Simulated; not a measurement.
# Short-range order in amorphous 50ZnO–25In₂O₃–25Ga₂O₃ (mol %)

Amorphous 50ZnO–25In₂O₃–25Ga₂O₃ (mol %) at 5.55 g/cm³. 84 atoms were held at 2600 K for 0.7 ps with the machine-learned potential MACE-MP-0b2 and cooled to 300 K within 2.7 ps, a quench that leaves the atoms little time to order. After that the atoms were relaxed with PBE in the fixed cell. g(r) compares the number of pairs at each distance with that of a uniform spread of atoms; distances are smeared by 0.07 Å. Other pairs aren't drawn.

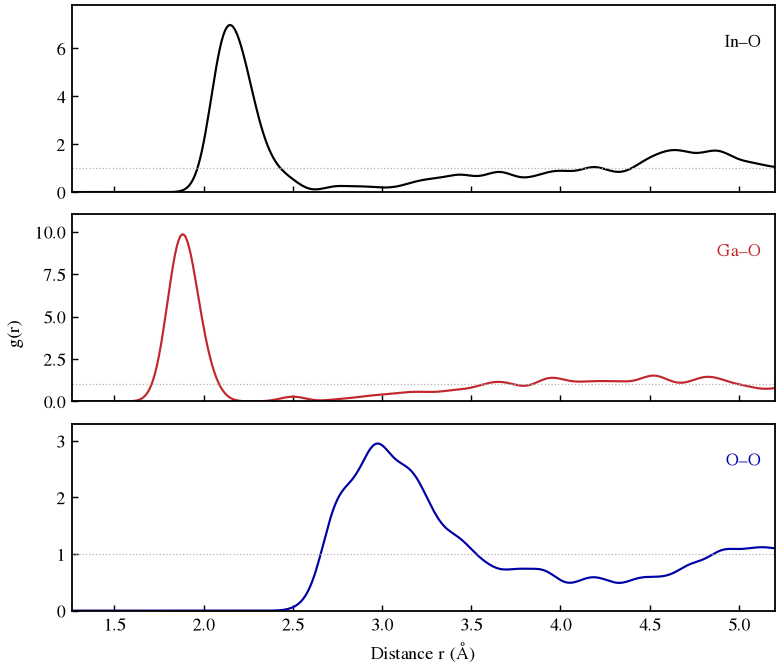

The In–O bonds average 2.20 Å, with a spread of 0.11 Å. Any cutoff between 2.50 and 2.72 Å counts the same neighbours: 5.17 for each In atom on average. The Ga–O bonds average 1.90 Å, with a spread of 0.05 Å, and no Ga–O pair lies between 2.04 and 2.49 Å, so neighbours can be counted without a choice of cutoff: 4.17 for each Ga atom on average. Beyond 5.2 Å, half the width of the box, the cell's own copies would show.

Unless a measurement is named, the values are calculated.

Cost of the run (relaxation of atoms, PBE, ZnInGaO4, 84 atoms, k-mesh 1×1×1, cutoff 420 eV): 1.8 min of wall time on 4 threads of Intel Xeon Platinum 8488C (Sapphire Rapids), shared host.
